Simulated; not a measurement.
```sh
dft run in.yaml --threads 2 --pin off --events-out ev --progress --plain --max-ram 4352MiB
```

```yaml
crystal:
  periodic: [false, false, false]
  atoms:
    - {symbol: C, position_ang: [-0.550370, 1.967530, -1.223109]}
    - {symbol: Si, position_ang: [0.093799, 0.459836, -0.834352]}
    - {symbol: C, position_ang: [0.656920, -1.033420, -0.263815]}
    - {symbol: Al, position_ang: [0.159264, -1.461772, 1.524034]}
    - {symbol: H, position_ang: [0.020443, 2.875012, -1.073042]}
    - {symbol: H, position_ang: [-1.520055, 2.056128, -1.696127]}
    - {symbol: H, position_ang: [1.255391, -1.656196, -0.922284]}
    - {symbol: H, position_ang: [0.606213, -2.823927, 2.202075]}
    - {symbol: H, position_ang: [-0.721605, -0.383193, 2.286620]}
basis:
  gaussian: {orbitals: def2-TZVPP}
hamiltonian: {xc: r2scan, dispersion: d4}
```

What structure does this define?

The molecule is C₂H₅AlSi. This geometry has Cs symmetry. Coordination: 2 C trigonal planar; 1 Si linear; 1 Al trigonal planar.

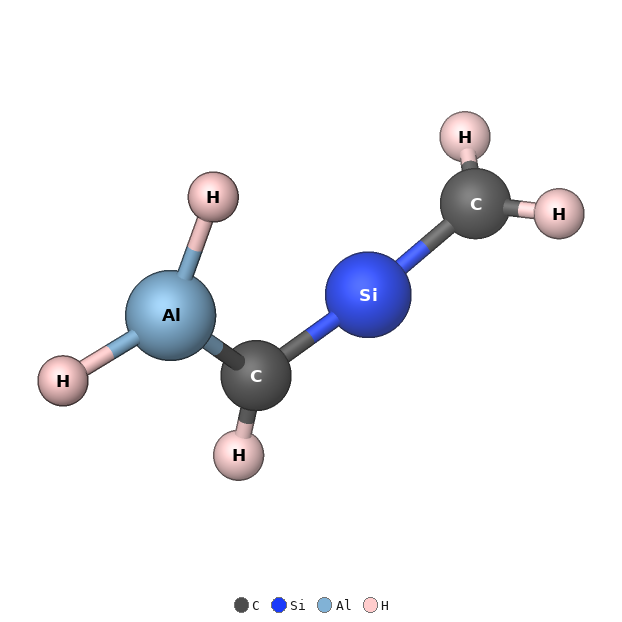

Time and hardware: the r2SCAN-D4/def2-TZVPP run behind this (9 atoms in its input) took 6.5 s of wall time on 2 threads of Arm Neoverse V2. The host was shared, so the time is rough. The program was a development build.
